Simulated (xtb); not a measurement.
**GFN2-xTB run of C3H6AlGa (SMILES C[C]1=[C]([GaH2])[AlH]1)**

Aim: the electronic atomisation energy of C3H6AlGa at GFN2-xTB, from 5 runs. 

The results are computed with xtb 6.7.1.

1 further run of the same task is left out (set aside as unsound or not needed).

**1. Starting point**

C3H6AlGa has 11 atoms, charge 0, and is taken as a singlet. As SMILES, `C[C]1=[C]([GaH2])[AlH]1`. The shape comes from GFN2-xTB, which is rough for such elements, and wasn't checked as a minimum.

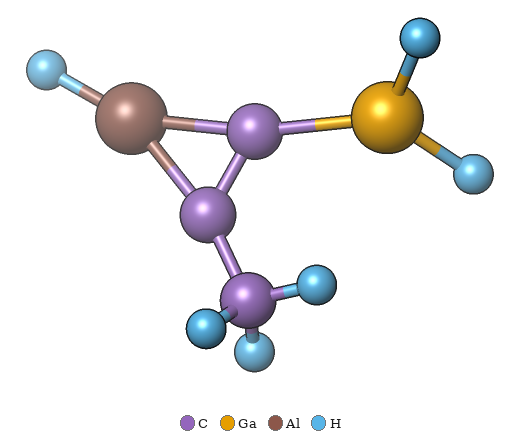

The structure, seen from a chosen angle (carbon purple, gallium amber, aluminium brown, hydrogen blue).

**2. Energy and forces at GFN2-xTB**

struc.xyz

```xyz
11

C     -1.37152000    -0.64700000     0.57063000
C     -0.13527000    -0.93028000    -0.20606000
C      0.84814000     0.03134000    -0.48283000
Ga     0.72998000     1.96347000     0.19935000
Al     1.30418000    -1.67777000    -1.27990000
H     -2.26368000    -0.90618000    -0.00042000
H     -1.39887000     0.43398000     0.80739000
H     -1.38808000    -1.21536000     1.50122000
H      0.59422000     2.41760000     1.73902000
H      0.95114000     3.23897000    -0.75020000
H      2.12974000    -2.70876000    -2.09822000
```

Started as:

```console
$ xtb struc.xyz --gfn 2 --json --grad --parallel 1 > xtb.out
```

The program printed:

```text
* xtb version 6.7.1
[...]
          :  # basis functions                  38          :
[...]
          :  # electrons                        24          :
[...]
          :  Hamiltonian                  GFN2-xTB          :
[...]
          :  net charge                          0          :
          :  unpaired electrons                  0          :
[...]
   *** convergence criteria satisfied after 16 iterations ***
[...]
         ::                     SUMMARY                     ::
         :::::::::::::::::::::::::::::::::::::::::::::::::::::
         :: total energy             -11.579364336689 Eh    ::
         :: gradient norm              0.000345139666 Eh/a0 ::
         :: HOMO-LUMO gap              1.270220848680 eV    ::
         ::.................................................::
         :: SCC energy               -11.718410309925 Eh    ::
         :: -> isotropic ES            0.037007984412 Eh    ::
         :: -> anisotropic ES          0.005649627471 Eh    ::
         :: -> anisotropic XC         -0.003929151060 Eh    ::
         :: -> dispersion             -0.006921063633 Eh    ::
         :: repulsion energy           0.139045973236 Eh    ::
         :: add. restraining           0.000000000000 Eh    ::
         :: total charge               0.000000000000 e     ::
         :::::::::::::::::::::::::::::::::::::::::::::::::::::
[...]
        12        2.0000           -0.3369244              -9.1682 (HOMO)
        13                         -0.2902446              -7.8980 (LUMO)
[...]
          | TOTAL ENERGY              -11.579364336689 Eh   |
          | GRADIENT NORM               0.000345139666 Eh/α |
          | HOMO-LUMO GAP               1.270220848680 eV   |
           -------------------------------------------------
[...]
```

Standard error:

```text
normal termination of xtb
```

Wall time 0.046 s (1 thread of Intel Xeon Platinum 8259CL at 2.50GHz (Skylake/Cascade Lake), shared host).

**3. The Al atom: the energy at GFN2-xTB**

.CHRG

```
0
```

.UHF

```
1
```

coord

```
$coord angs
     0.0000000     0.0000000     0.0000000  Al
$end
```

Run the same way, it converges to -0.90533 Eh (log not shown).

**4. The C atom: a single-point energy at GFN2-xTB**

.CHRG is that of step 3.

.UHF

```
2
```

struc.xyz

```xyz
1

C      0.00000     0.00000     0.00000
```

Run the same way, it converges to -1.79330 Eh (log not shown).

**5. The Ga atom: a single-point energy at GFN2-xTB**

input.xyz

```xyz
1

Ga     0.00000000     0.00000000     0.00000000
```

Started as:

```console
$ xtb input.xyz -u 1 --gfn2 --parallel 1 > input.out 2> xtb.err
```

The program printed:

```text
* xtb version 6.7.1
[...]
          :  # basis functions                  10          :
[...]
          :  # electrons                         3          :
[...]
          :  Hamiltonian                  GFN2-xTB          :
[...]
          :  net charge                          0          :
          :  unpaired electrons                  1          :
[...]
   *** convergence criteria satisfied after 3 iterations ***
[...]
         ::                     SUMMARY                     ::
         :::::::::::::::::::::::::::::::::::::::::::::::::::::
         :: total energy              -1.081111835714 Eh    ::
         :: gradient norm              0.000000000000 Eh/a0 ::
         :: HOMO-LUMO gap              0.000000000000 eV    ::
         ::.................................................::
         :: SCC energy                -1.081111835714 Eh    ::
         :: -> isotropic ES            0.000000000000 Eh    ::
         :: -> anisotropic ES          0.000000000000 Eh    ::
         :: -> anisotropic XC          0.000000000000 Eh    ::
         :: -> dispersion              0.000000000000 Eh    ::
         :: repulsion energy           0.000000000000 Eh    ::
         :: add. restraining           0.000000000000 Eh    ::
         :: total charge              -0.000000000000 e     ::
         :::::::::::::::::::::::::::::::::::::::::::::::::::::
[...]
         2        0.3333           -0.1642648              -4.4699 (HOMO)
         3        0.3333           -0.1642648              -4.4699 (LUMO)
[...]
          | TOTAL ENERGY               -1.081111835714 Eh   |
          | GRADIENT NORM               0.000000000000 Eh/α |
          | HOMO-LUMO GAP               0.000000000000 eV   |
           -------------------------------------------------
[...]
```

Standard error:

```text
normal termination of xtb
```

Wall time 0.034 s (1 thread of Intel Xeon Platinum 8259CL at 2.50GHz (Skylake/Cascade Lake), shared host).

**6. The H atom: a single-point energy at GFN2-xTB**

xcontrol

```
$chrg 0
$spin 1
$end
```

coord

```
$coord
      0.000000000000      0.000000000000      0.000000000000  h
$end
```

Started as:

```console
$ xtb coord --gfn2 --input xcontrol > out.txt
```

The program printed:

```text
* xtb version 6.7.1
[...]
          :  # basis functions                   1          :
[...]
          :  # electrons                         1          :
[...]
          :  Hamiltonian                  GFN2-xTB          :
[...]
          :  net charge                          0          :
          :  unpaired electrons                  1          :
[...]
   *** convergence criteria satisfied after 3 iterations ***
[...]
         ::                     SUMMARY                     ::
         :::::::::::::::::::::::::::::::::::::::::::::::::::::
         :: total energy              -0.393482763936 Eh    ::
         :: gradient norm              0.000000000000 Eh/a0 ::
         :: HOMO-LUMO gap              0.000000000000 eV    ::
         ::.................................................::
         :: SCC energy                -0.393482763936 Eh    ::
         :: -> isotropic ES            0.000000000000 Eh    ::
         :: -> anisotropic ES          0.000000000000 Eh    ::
         :: -> anisotropic XC          0.000000000000 Eh    ::
         :: -> dispersion              0.000000000000 Eh    ::
         :: repulsion energy           0.000000000000 Eh    ::
         :: add. restraining           0.000000000000 Eh    ::
         :: total charge               0.000000000000 e     ::
         :::::::::::::::::::::::::::::::::::::::::::::::::::::
[...]
         1        1.0000           -0.3934828             -10.7072 (HOMO)
      -------------------------------------------------------------
[...]
          | TOTAL ENERGY               -0.393482763936 Eh   |
          | GRADIENT NORM               0.000000000000 Eh/α |
          | HOMO-LUMO GAP              10.707211000000 eV   |
           -------------------------------------------------
[...]
```

Standard error:

```text
normal termination of xtb
```

It took 0.034 s on 1 thread of Intel Xeon Platinum 8259CL at 2.50GHz (Skylake/Cascade Lake), shared host.

**7. Outcome**

Level: GFN2-xTB.

| quantity | value |
| --- | --- |
| molecule: total energy | -11.57936 Eh |
| molecule: dipole moment | 4.12 D |
| molecule: HOMO energy | -9.17 eV |
| molecule: LUMO energy | -7.90 eV |
| molecule: HOMO–LUMO gap | 1.27 eV |
| molecule: dispersion energy | -18.17 kJ/mol |
| molecule: largest force on an atom | 0.011 eV/Å |
| molecule: mean polarisability (D4 model) | 96.2 bohr³ |
| Al atom: total energy | -0.90533 Eh |
| Al atom: dipole moment | 0.00 D |
| Al atom: HOMO energy (partly filled) | -5.93 eV |
| Al atom: LUMO energy | -5.93 eV |
| Al atom: mean polarisability (D4 model) | 60.9 bohr³ |
| C atom: total energy | -1.79330 Eh |
| C atom: dipole moment | 0.00 D |
| C atom: HOMO energy (partly filled) | -12.88 eV |
| C atom: LUMO energy | -12.88 eV |
| C atom: mean polarisability (D4 model) | 12.3 bohr³ |
| Ga atom: total energy | -1.08111 Eh |
| Ga atom: dipole moment | 0.00 D |
| Ga atom: HOMO energy (partly filled) | -4.47 eV |
| Ga atom: LUMO energy | -4.47 eV |
| Ga atom: mean polarisability (D4 model) | 56.3 bohr³ |
| H atom: total energy | -0.39348 Eh |
| H atom: dipole moment | 0.00 D |
| H atom: HOMO energy (partly filled) | -10.71 eV |
| electronic atomisation energy | 50.399 eV |

In words: The method runs without spin polarisation, so open shells lack the exchange term that lowers high spin: such energies come out too high. Taking the molecule apart into free atoms costs 50.40 eV (1162 kcal/mol), before zero-point energy and without spin-orbit coupling. Tight-binding and semi-empirical models aren't fitted to free atoms, so this value can be far from the true one. Mulliken charges (molecule) run from -0.16 on C3 to +0.34 on Al5.
